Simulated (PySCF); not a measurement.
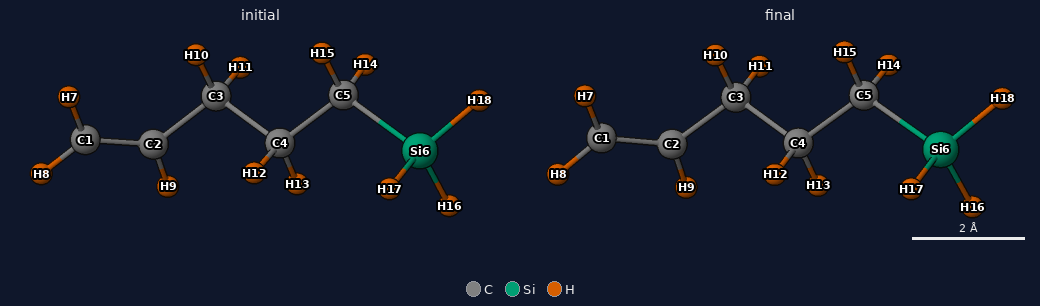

The structure of C5H12Si before (left) and after (right) a relaxation, at one scale.

A ball-and-stick model, seen at a tilt.

The start comes from GFN2-xTB. Its atoms were then displaced at random by about 0.01 Å.

Theory: PySCF, PBE0-D3(BJ)/def2-SVP geometry optimisation, gas phase. 

> Describe what moved and what it gained.

Over 5 geometry steps the energy falls by 0.239 eV. The atom that moves furthest after the best rigid fit is H8 (0.086 Å). Largest moves by element: H 0.086 Å, C 0.076 Å, Si 0.028 Å. Near-neighbour distances that change, for instance: C3–C4 1.581 → 1.530 Å, Si6–H16 1.453 → 1.497 Å, C1–H8 1.058 → 1.093 Å, C1–C2 1.300 → 1.334 Å. Among the angles between lasting bonds that change: C3–C4–H13 105.4° → 109.1°, Si6–C5–H14 111.0° → 108.1°, H10–C3–H11 109.0° → 106.3°.

The PBE0-D3(BJ)/def2-SVP geometry optimisation behind this (18 atoms in its input) took 46 s of wall time on one thread of Intel Xeon Platinum 8488C, with a peak memory of 0.59 GiB. The host was shared with other jobs.
